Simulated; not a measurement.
```sh
dft run in.yaml --threads 2 --pin off --events-out ev --progress --plain --max-ram 4352MiB
```

```yaml
crystal:
  periodic: [false, false, false]
  atoms:
    - {symbol: Si, position_ang: [-1.817729, -1.419714, -0.156293]}
    - {symbol: C, position_ang: [-0.475542, -0.495228, 0.224663]}
    - {symbol: Si, position_ang: [0.866778, 0.423564, 0.618704]}
    - {symbol: H, position_ang: [-2.501529, -1.373083, -1.469345]}
    - {symbol: H, position_ang: [-2.450774, -2.373674, 0.783452]}
    - {symbol: H, position_ang: [0.789097, 1.772719, 1.225029]}
    - {symbol: H, position_ang: [2.261418, -0.022214, 0.394775]}
basis:
  gaussian: {orbitals: def2-TZVPP}
hamiltonian: {xc: {name: B3LYP}, dispersion: d4}
```

Work out the structure from the coordinates.

The molecule is CH4Si2. The point group is D2d. Coordination: 2 Si trigonal planar; 1 C linear.

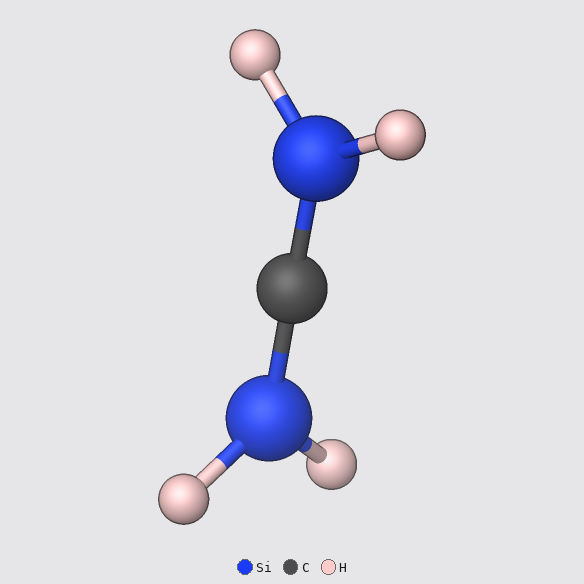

Time and hardware: the B3LYP-D4/def2-TZVPP run behind this (7 atoms in its input) took 2.4 s (wall time) on 2 threads of Arm Neoverse V1. The host was shared with other jobs. The program was a development build.
